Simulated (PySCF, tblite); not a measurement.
# C8H19B: geometry, infrared bands and NMR shifts

What infrared bands and NMR shifts should C8H19B (`CCCB(C)C(C)(C)C`) show?

Programs: tblite 0.8.0 and PySCF 2.14.0, with density-fitted response routines of our own. Each step states its level of theory. These are calculated values for one molecule in the gas phase, unless marked as measured. Atoms count from 0, in the outputs and in this text.

**1. Starting geometry**

28 atoms, charge 0, multiplicity 1; geometry from: force field or distance geometry start.

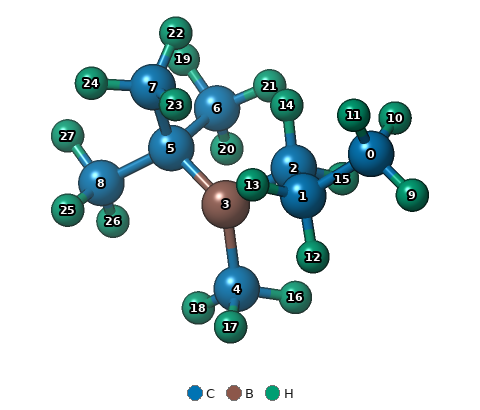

The starting geometry (carbon blue, boron brown, hydrogen teal), atoms numbered.

**2. Relaxing the molecule with GFN2-xTB**

The job: settings as JSON, then the geometry in Å.

```
{"job": {"kind": "relax", "xc": "GFN2-xTB", "basis": "xTB"}, "charge": 0, "multiplicity": 1}
C      3.528400     0.044600     0.253100
C      2.220200    -0.770800     0.278300
C      1.188600     0.116200    -0.287700
B     -0.261400    -0.541200    -0.357600
C     -0.432100    -1.690000    -1.427400
C     -1.445600     0.340700     0.216200
C     -1.532700     1.584300    -0.659300
C     -0.964400     0.853700     1.592300
C     -2.746300    -0.389000     0.350900
H      4.257800    -0.511100    -0.332900
H      3.312200     1.031000    -0.254600
H      3.855800     0.288900     1.281100
H      2.324000    -1.699000    -0.313800
H      1.973200    -1.072900     1.329100
H      1.135700     1.073400     0.301700
H      1.393900     0.419400    -1.332200
H      0.117700    -1.410500    -2.357900
H      0.066000    -2.645500    -1.084500
H     -1.481100    -1.913400    -1.680900
H     -2.163900     2.304100    -0.094600
H     -1.948900     1.266900    -1.606000
H     -0.553700     2.073400    -0.788300
H     -0.864800     1.958500     1.548400
H     -0.004700     0.338400     1.855000
H     -1.669700     0.546000     2.397500
H     -2.673400    -1.276800     1.019500
H     -3.172500    -0.646500    -0.632100
H     -3.479000     0.354700     0.801000
```

Command:

```sh
$ OMP_NUM_THREADS=1 python probes_run.py task.json out
```

This one command runs all jobs of the session in turn.

Output:

```text
step      E/eV     max force
  0    -761.92415    2.592
  1    -762.26827    1.009
  2    -762.38981    0.593
  3    -762.45913    0.536
  4    -762.50896    0.423
  5    -762.54362    0.343
  6    -762.57628    0.369
  7    -762.60440    0.386
  8    -762.62396    0.385
  9    -762.63835    0.292
 10    -762.65159    0.244
 11    -762.66459    0.210
 12    -762.67563    0.226
 13    -762.68406    0.209
 14    -762.69204    0.175
 15    -762.70126    0.206
 16    -762.71010    0.209
 17    -762.71623    0.152
 18    -762.72019    0.134
 19    -762.72417    0.140
 20    -762.72959    0.177
 21    -762.73568    0.190
 22    -762.74053    0.151
 23    -762.74365    0.112
 24    -762.74609    0.108
 25    -762.74868    0.132
 26    -762.75136    0.140
 27    -762.75403    0.106
 28    -762.75703    0.133
 29    -762.76067    0.152
 30    -762.76457    0.137
 31    -762.76801    0.114
 32    -762.77092    0.124
 33    -762.77411    0.169
 34    -762.77864    0.211
 35    -762.78492    0.214
 36    -762.79234    0.161
 37    -762.80010    0.190
 38    -762.80784    0.183
 39    -762.81507    0.178
 40    -762.82174    0.165
 41    -762.82829    0.154
 42    -762.83408    0.220
 43    -762.83779    0.264
 44    -762.84463    0.185
 45    -762.85090    0.128
 46    -762.85733    0.152
 47    -762.86538    0.228
 48    -762.87491    0.219
 49    -762.88383    0.187
 50    -762.88846    0.267
 51    -762.89902    0.166
 52    -762.90739    0.182
 53    -762.91474    0.151
 54    -762.91929    0.126
 55    -762.92505    0.123
 56    -762.92982    0.126
 57    -762.93357    0.118
 58    -762.93655    0.112
 59    -762.94084    0.147
 60    -762.94777    0.162
 61    -762.95433    0.141
 62    -762.95938    0.132
 63    -762.96473    0.131
 64    -762.96976    0.133
 65    -762.97405    0.132
 66    -762.97705    0.119
 67    -762.97869    0.102
 68    -762.98132    0.098
 69    -762.98337    0.100
 70    -762.98598    0.070
 71    -762.98730    0.074
 72    -762.98925    0.075
 73    -762.99084    0.097
 74    -762.99290    0.106
 75    -762.99496    0.082
 76    -762.99687    0.076
 77    -762.99823    0.063
 78    -762.99920    0.052
 79    -762.99999    0.056
 80    -763.00068    0.053
 81    -763.00123    0.047
 82    -763.00165    0.041
 83    -763.00203    0.042
 84    -763.00244    0.038
 85    -763.00281    0.046
 86    -763.00306    0.035
 87    -763.00325    0.031
 88    -763.00346    0.036
 89    -763.00372    0.037
 90    -763.00395    0.035
 91    -763.00413    0.024
 92    -763.00428    0.023
 93    -763.00447    0.029
 94    -763.00470    0.038
 95    -763.00494    0.036
 96    -763.00518    0.032
 97    -763.00547    0.035
 98    -763.00588    0.038
 99    -763.00637    0.043
100    -763.00680    0.041
101    -763.00713    0.040
102    -763.00746    0.037
103    -763.00792    0.049
104    -763.00859    0.060
105    -763.00943    0.068
106    -763.01024    0.061
107    -763.01088    0.061
108    -763.01140    0.047
109    -763.01197    0.066
110    -763.01246    0.055
111    -763.01294    0.046
112    -763.01348    0.050
113    -763.01396    0.033
114    -763.01433    0.049
115    -763.01459    0.043
116    -763.01484    0.031
117    -763.01512    0.034
118    -763.01539    0.033
119    -763.01572    0.039
120    -763.01609    0.037
121    -763.01639    0.032
122    -763.01664    0.030
123    -763.01690    0.038
124    -763.01712    0.036
125    -763.01737    0.044
126    -763.01760    0.033
127    -763.01785    0.027
128    -763.01804    0.035
129    -763.01837    0.031
130    -763.01860    0.023
131    -763.01881    0.023
132    -763.01899    0.027
133    -763.01921    0.034
134    -763.01946    0.034
135    -763.01973    0.034
136    -763.02001    0.024
137    -763.02024    0.024
138    -763.02037    0.018
139    -763.02046    0.018
140    -763.02053    0.022
141    -763.02063    0.024
142    -763.02076    0.023
143    -763.02092    0.024
144    -763.02107    0.029
145    -763.02121    0.027
146    -763.02135    0.020
147    -763.02148    0.021
148    -763.02159    0.020
149    -763.02167    0.020
150    -763.02174    0.018
151    -763.02182    0.019
152    -763.02191    0.016
153    -763.02197    0.014
154    -763.02203    0.018
155    -763.02210    0.019
156    -763.02218    0.015
157    -763.02226    0.016
158    -763.02234    0.018
159    -763.02243    0.018
160    -763.02256    0.020
161    -763.02269    0.022
162    -763.02283    0.022
163    -763.02295    0.022
164    -763.02308    0.027
165    -763.02322    0.024
166    -763.02336    0.020
167    -763.02351    0.024
168    -763.02368    0.031
169    -763.02392    0.037
170    -763.02423    0.029
171    -763.02458    0.041
172    -763.02494    0.040
173    -763.02532    0.048
174    -763.02568    0.044
175    -763.02604    0.031
176    -763.02623    0.033
177    -763.02640    0.027
178    -763.02655    0.026
179    -763.02672    0.029
180    -763.02686    0.023
181    -763.02704    0.022
182    -763.02722    0.025
183    -763.02737    0.026
184    -763.02749    0.024
185    -763.02759    0.021
186    -763.02771    0.017
187    -763.02782    0.017
188    -763.02792    0.019
189    -763.02803    0.020
190    -763.02815    0.022
191    -763.02826    0.022
192    -763.02836    0.020
193    -763.02848    0.026
194    -763.02862    0.027
195    -763.02880    0.035
196    -763.02899    0.023
197    -763.02916    0.025
198    -763.02932    0.026
199    -763.02949    0.023
200    -763.02962    0.022
201    -763.02973    0.020
202    -763.02982    0.020
203    -763.02992    0.021
204    -763.03003    0.023
205    -763.03012    0.021
206    -763.03019    0.016
207    -763.03025    0.020
208    -763.03032    0.019
209    -763.03040    0.015
210    -763.03049    0.016
211    -763.03058    0.017
212    -763.03069    0.018
213    -763.03079    0.018
214    -763.03088    0.017
215    -763.03096    0.019
216    -763.03103    0.021
217    -763.03109    0.014
218    -763.03113    0.012
219    -763.03116    0.012
220    -763.03119    0.011
221    -763.03121    0.010
222    -763.03123    0.008
```

Relaxation path: (not every step is listed)

```tsv
step	energy from step 0 (eV)	largest force (eV/Å)
0	0.0000	2.5924
1	-0.3441	1.0094
2	-0.4657	0.5930
3	-0.5350	0.5363
4	-0.5848	0.4226
5	-0.6195	0.3426
6	-0.6521	0.3689
7	-0.6803	0.3863
8	-0.6998	0.3845
28	-0.8329	0.1329
48	-0.9508	0.2188
68	-1.0572	0.0983
88	-1.0793	0.0355
108	-1.0872	0.0469
128	-1.0939	0.0347
148	-1.0974	0.0197
168	-1.0995	0.0312
188	-1.1038	0.0192
208	-1.1062	0.0194
217	-1.1069	0.0141
218	-1.1070	0.0124
219	-1.1070	0.0116
220	-1.1070	0.0114
221	-1.1071	0.0100
222	-1.1071	0.0075
```

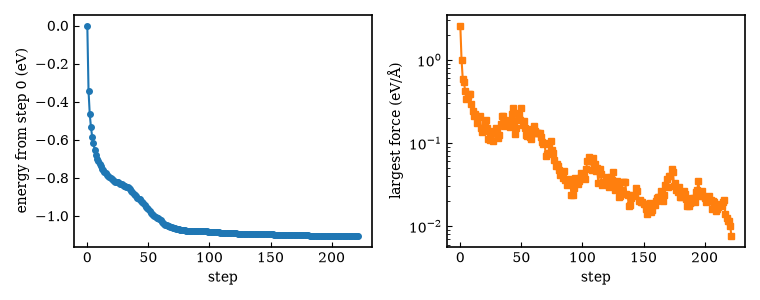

Energy and largest force along the relaxation.

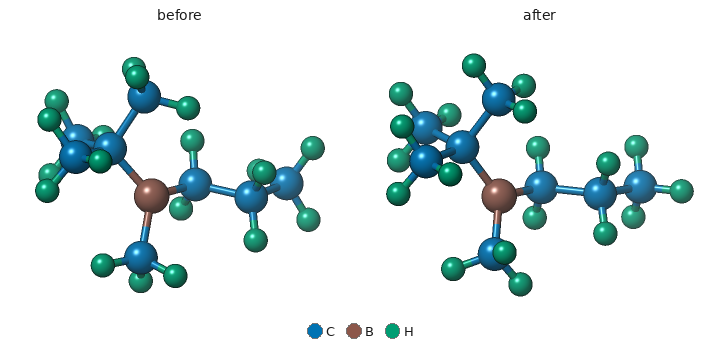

The geometry before (left) and after (right).

Distances of close pairs at the start and the end, largest changes first:

```tsv
bond	before (Å)	after (Å)	change (Å)
C1–C2	1.474	1.538	+0.065
C8–H27	1.137	1.089	-0.047
C0–H10	1.130	1.088	-0.042
C4–H17	1.131	1.089	-0.041
C5–C8	1.497	1.535	+0.037
C2–H14	1.125	1.092	-0.034
C7–H23	1.121	1.088	-0.032
C1–H13	1.121	1.092	-0.029
```

The end geometry stands in the next job.

**3. Vibrational analysis with GFN2-xTB**

The job: settings as JSON, then the geometry in Å.

```
{"job": {"kind": "ir", "xc": "GFN2-xTB", "basis": "xTB"}, "charge": 0, "multiplicity": 1}
C      3.657783     0.045157     0.138455
C      2.262117    -0.564745     0.191585
C      1.235137     0.296556    -0.563158
B     -0.210677    -0.354095    -0.546183
C     -0.432367    -1.717022    -1.303989
C     -1.415545     0.360203     0.235678
C     -1.692551     1.731764    -0.407503
C     -1.021624     0.585669     1.706127
C     -2.727369    -0.436039     0.222952
H      4.369060    -0.575320     0.679836
H      3.995837     0.135444    -0.891878
H      3.659034     1.037218     0.585838
H      2.287783    -1.566553    -0.240462
H      1.950776    -0.663778     1.233547
H      1.268323     1.301372    -0.137671
H      1.584000     0.385219    -1.596796
H      0.448272    -2.082131    -1.827227
H     -0.750407    -2.497094    -0.613162
H     -1.234952    -1.631331    -2.035328
H     -2.494895     2.242680     0.122896
H     -1.991770     1.610752    -1.446721
H     -0.808986     2.363996    -0.379810
H     -0.125885     1.195464     1.783591
H     -0.830894    -0.366163     2.197855
H     -1.826312     1.090177     2.239187
H     -2.593885    -1.407847     0.692172
H     -3.077527    -0.591776    -0.794396
H     -3.503377     0.099582     0.768783
```

Output:

```text
mode    cm-1     km/mol
  1       6.9      0.30
  2      49.8      0.18
  3      70.5      0.42
  4      81.6      1.76
  5     139.0      0.12
  6     178.9      0.11
  7     208.9      0.07
  8     221.6      0.10
  9     236.2      0.03
 10     242.3      0.06
 11     273.4      0.06
 12     274.3      0.04
 13     291.3      0.11
 14     351.2      0.26
 15     372.0      0.10
 16     422.8      0.57
 17     440.5      2.89
 18     493.9      7.12
 19     646.6      1.53
 20     765.2      5.86
 21     801.0     60.77
 22     831.9     12.25
 23     856.8     13.94
 24     894.7      7.34
 25     937.8      4.56
 26     961.2      0.01
 27     965.4      1.49
 28     966.1      1.75
 29     997.6     17.66
 30    1019.8      6.05
 31    1032.3      6.03
 32    1072.1     27.04
 33    1093.1     34.18
 34    1107.0    120.71
 35    1147.4    129.25
 36    1201.1      1.36
 37    1218.9      3.34
 38    1225.7      7.93
 39    1253.6      7.84
 40    1264.4     11.04
 41    1289.8      7.64
 42    1346.7     20.16
 43    1384.5     31.58
 44    1401.5      0.58
 45    1405.6      1.95
 46    1415.0      0.92
 47    1427.9      0.45
 48    1486.1      1.32
 49    1488.1      0.58
 50    1494.1      0.74
 51    1498.5      0.11
 52    1500.4      0.54
 53    1503.0      0.44
 54    1504.3      1.08
 55    1505.0      2.28
 56    1508.0      0.65
 57    1511.8      3.68
 58    1517.1      3.19
 59    1521.1      4.71
 60    2944.2     24.19
 61    2971.6     38.96
 62    2979.6     31.66
 63    2988.7     41.08
 64    3003.0     16.05
 65    3003.5      3.16
 66    3004.8      6.22
 67    3010.9    161.92
 68    3018.1      9.26
 69    3022.2     16.31
 70    3025.5     16.19
 71    3025.8     60.34
 72    3026.5     54.58
 73    3032.7     35.83
 74    3033.7    100.24
 75    3034.9     52.59
 76    3039.5     31.65
 77    3040.5     29.46
 78    3046.8     66.87
```

The strongest bands and the atoms that carry them (share of the mass-weighted mode):

```tsv
cm⁻¹	km/mol	atoms
801	60.8	H17 29 %, B3 22 %, C4 13 %
1107	120.7	B3 21 %, C2 20 %, C1 15 %
1147	129.2	B3 54 %
3011	161.9	H19 34 %, H24 32 %, H27 21 %
3026	60.3	H11 44 %, H9 26 %
3026	54.6	H10 44 %, H9 35 %
3034	100.2	H25 54 %, H26 21 %
3047	66.9	H22 78 %, H21 12 %
```

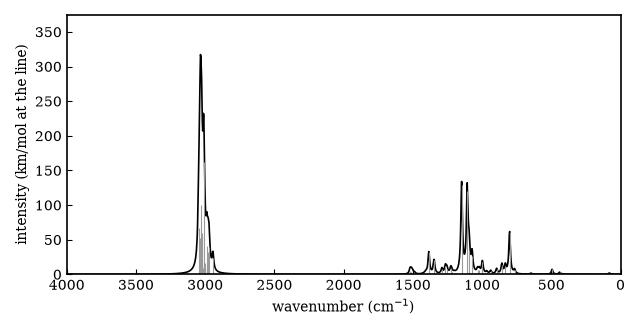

The infrared spectrum from these modes, unscaled. Lines are broadened to a width of 14 cm⁻¹ (Lorentzian).

**4. Nuclear shieldings: PBE0/pcSseg-1**

Settings changed since step 3:

```diff
@@ -1,2 +1,2 @@
-{"job": {"kind": "ir", "xc": "GFN2-xTB", "basis": "xTB"}, "charge": 0, "multiplicity": 1}
+{"job": {"kind": "nmr", "xc": "PBE0", "basis": "pcSseg-1"}, "charge": 0, "multiplicity": 1}
 C      3.657783     0.045157     0.138455
```

Method: GIAO PBE0/pcSseg-1 NMR shielding, non-relativistic, gas phase.

Output:

```text
coarse grid: 21560 points
cycle   1  E = -340.5223207246  dE =  5.681e-01  |g| = 6.008e-01  |ddm| = 4.373e+00
cycle   2  E = -340.5011661946  dE =  2.115e-02  |g| = 6.737e-01  |ddm| = 1.205e+00
cycle   3  E = -340.6221006804  dE = -1.209e-01  |g| = 4.049e-02  |ddm| = 6.774e-01
cycle   4  E = -340.6223396979  dE = -2.390e-04  |g| = 2.499e-02  |ddm| = 6.077e-02
cycle   5  E = -340.6224869116  dE = -1.472e-04  |g| = 3.648e-03  |ddm| = 2.423e-02
cycle   6  E = -340.6224898819  dE = -2.970e-06  |g| = 8.159e-04  |ddm| = 3.907e-03
final grid: 202944 points
cycle   7  E = -340.6781773269  dE = -1.226e-04  |g| = 1.245e-02  |ddm| = 6.130e-02
cycle   8  E = -340.6781659895  dE =  1.134e-05  |g| = 1.417e-02  |ddm| = 2.348e-02
cycle   9  E = -340.6782178139  dE = -5.182e-05  |g| = 6.495e-04  |ddm| = 1.257e-02
cycle  10  E = -340.6782178900  dE = -7.611e-08  |g| = 3.250e-04  |ddm| = 9.651e-04
cycle  11  E = -340.6782179149  dE = -2.491e-08  |g| = 5.070e-05  |ddm| = 3.010e-04
cycle  12  E = -340.6782179155  dE = -5.606e-10  |g| = 1.362e-05  |ddm| = 5.782e-05
converged SCF energy = -340.6782179155

GIAO shielding tensors (ppm)
atom      isotropic    diamagn.    paramagn.     s11        s22        s33       span
  0 C      165.636     244.607     -78.971    152.398    156.920    187.590     35.193
  1 C      165.305     249.166     -83.861    158.298    166.472    171.145     12.846
  2 C      152.658     255.800    -103.142    128.212    158.646    171.117     42.904
  3 B        9.678     189.025    -179.348    -43.907    -40.603    113.543    157.450
  4 C      175.521     255.219     -79.698    158.299    181.679    186.583     28.284
  5 C      156.017     247.046     -91.029    140.682    159.207    168.163     27.481
  6 C      160.119     249.632     -89.513    141.056    152.639    186.663     45.607
  7 C      160.336     250.438     -90.102    141.923    153.033    186.051     44.128
  8 C      156.802     248.150     -91.347    140.262    147.590    182.555     42.293
  9 H       30.300      26.815       3.485     25.613     27.321     37.967     12.354
 10 H       30.661      28.472       2.188     26.759     28.754     36.469      9.710
 11 H       30.639      29.087       1.552     26.265     29.448     36.204      9.939
 12 H       30.226      33.247      -3.020     24.479     30.879     35.321     10.842
 13 H       30.743      34.013      -3.269     25.195     31.744     35.291     10.096
 14 H       30.146      36.859      -6.713     26.176     30.118     34.143      7.967
 15 H       30.752      35.077      -4.326     28.268     29.036     34.952      6.685
 16 H       30.689      33.312      -2.623     26.135     30.585     35.346      9.211
 17 H       30.967      32.727      -1.760     26.619     30.501     35.782      9.162
 18 H       30.866      32.336      -1.470     25.830     30.749     36.019     10.190
 19 H       30.974      32.260      -1.287     27.560     28.669     36.692      9.132
 20 H       31.024      32.337      -1.313     27.046     28.366     37.659     10.613
 21 H       30.499      32.967      -2.468     25.465     30.022     36.009     10.544
 22 H       30.470      34.034      -3.564     25.771     29.767     35.872     10.100
 23 H       30.976      33.476      -2.501     27.607     28.287     37.033      9.426
 24 H       30.978      33.014      -2.036     27.397     28.914     36.623      9.226
 25 H       30.550      32.060      -1.510     26.671     28.772     36.208      9.537
 26 H       30.469      32.002      -1.533     26.406     28.813     36.188      9.782
 27 H       31.077      31.619      -0.543     27.253     29.310     36.668      9.415
```

Wall time 1.8 min (1 thread of Arm Neoverse N1, shared host); peak memory 1.2 GiB.

Shifts follow as δ = σ(reference) − σ, with reference shieldings (ppm) from runs at the same level and on the same kind of geometry: 1H TMS 31.72, 13C TMS 186.9, 11B BF3·OEt2 100.1. The references are single molecules in the gas phase. Atoms listed in one row are averaged.

```tsv
atoms	environment	σ (ppm)	δ (ppm)	δ scaled to CDCl3
C2	sp3 CH2 bonded to B	152.7	34.3	31.5
C5	fully substituted sp3 carbon bonded to B	156.0	30.9	28.3
C6, C7, C8	methyl carbon	159.1	27.8	25.3
C1	sp3 CH2	165.3	21.6	19.2
C0	methyl carbon	165.6	21.3	18.9
C4	methyl carbon bonded to B	175.5	11.4	9.2
H14, H15	hydrogen on an sp3 CH2 bonded to B	30.45	1.27	1.30
H12, H13	hydrogen on an sp3 CH2	30.48	1.23	1.27
H9, H10, H11	hydrogen on a methyl carbon	30.53	1.18	1.22
H19, H20, H21, H22, H23 and 4 more	hydrogen on a methyl carbon	30.78	0.94	0.99
H16, H17, H18	hydrogen on a methyl carbon bonded to B	30.84	0.88	0.93
B3	boron bonded to 3 C	9.7	90.4	–
```

The scaled column applies a straight-line fit of computed shieldings to shifts measured in CDCl3 (root-mean-square error 0.16 ppm for H, 1.9 ppm for C).

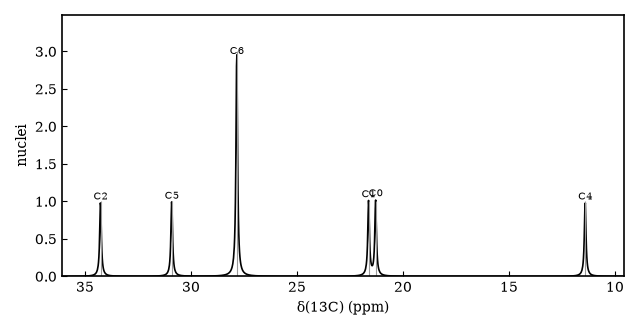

13C lines at the computed shifts, without couplings. Lines are broadened to a width of 0.09 ppm (Lorentzian).

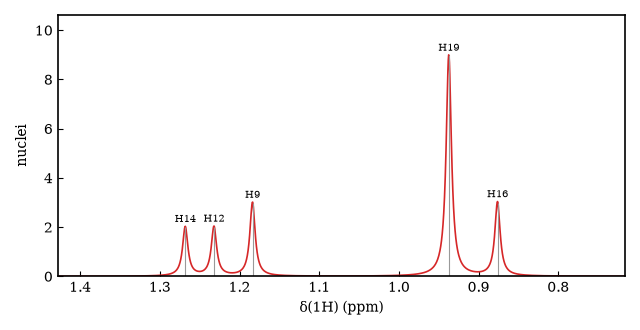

1H lines at the computed shifts, without couplings. Lines are broadened to a width of 0.01 ppm (Lorentzian).

Charges from the same density, by scheme (e):

```tsv
atoms	Mulliken	IAO	Hirshfeld	ESP fit
C0	-0.25	-0.41	-0.12	-0.44
C1	-0.32	-0.23	-0.06	0.37
C2	-0.44	-0.40	-0.14	-0.43
B3	0.63	0.34	0.21	0.42
C4	-0.51	-0.57	-0.19	-0.78
C5	-0.72	-0.08	-0.04	0.61
C6, C7, C8	-0.17	-0.40	-0.12	-0.58
```

ESP fit charges:

C0 -0.44; C1 0.37; C2 -0.43; B3 0.42; C4 -0.78; C5 0.61; C6 -0.59; C7 -0.57; C8 -0.57; H9 0.09; H10 0.10; H11 0.11; H12 -0.05; H13 -0.06; H14 0.06; H15 0.09; H16 0.18; H17 0.16; H18 0.18; H19 0.14; H20 0.12; H21 0.11; H22 0.13; H23 0.11; H24 0.13; H25 0.12; H26 0.12; H27 0.12

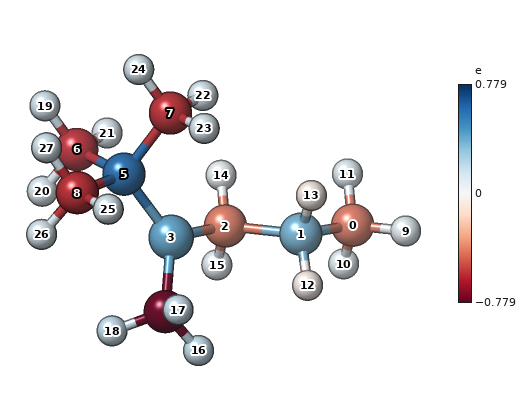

ESP fit charges, as colours on the atoms.

Mayer bond orders: C0–C1 1.07, C1–C2 1.03, C2–B3 0.99, B3–C4 1.08, B3–C5 0.85, C5–C6 1.02, C5–C7 1.02, C5–C8 1.04.

**5. Outcome**

| quantity | value |
| --- | --- |
| strongest single infrared mode (GFN2-xTB) | 3011 cm⁻¹, 162 km/mol |
| zero-point energy (GFN2-xTB) | 159.5 kcal/mol |
| 13C shifts against TMS (PBE0/pcSseg-1, means over atoms taken as alike) | 34.3, 30.9, 27.8, 21.6, 21.3, 11.4 ppm |
| 1H shifts against TMS (PBE0/pcSseg-1, means over atoms taken as alike) | 1.27, 1.23, 1.18, 0.94, 0.88 ppm |
| 11B shifts against BF3·OEt2 (PBE0/pcSseg-1) | 90.4 ppm |

Relaxing lowered the energy by 1.107 eV in 222 steps; the close pair that moved most is C1–C2, from 1.474 to 1.538 Å. No mode is imaginary among the 78: a minimum at this level. The strongest single mode, at 3011 cm⁻¹, is carried by H19, H24, H27. Unscaled tight-binding wavenumbers are off by several per cent, some by more. Its intensities can rank the bands wrongly. At PBE0/pcSseg-1: Shielding is most anisotropic at B3 (span 157 ppm, paramagnetic term -179 ppm).
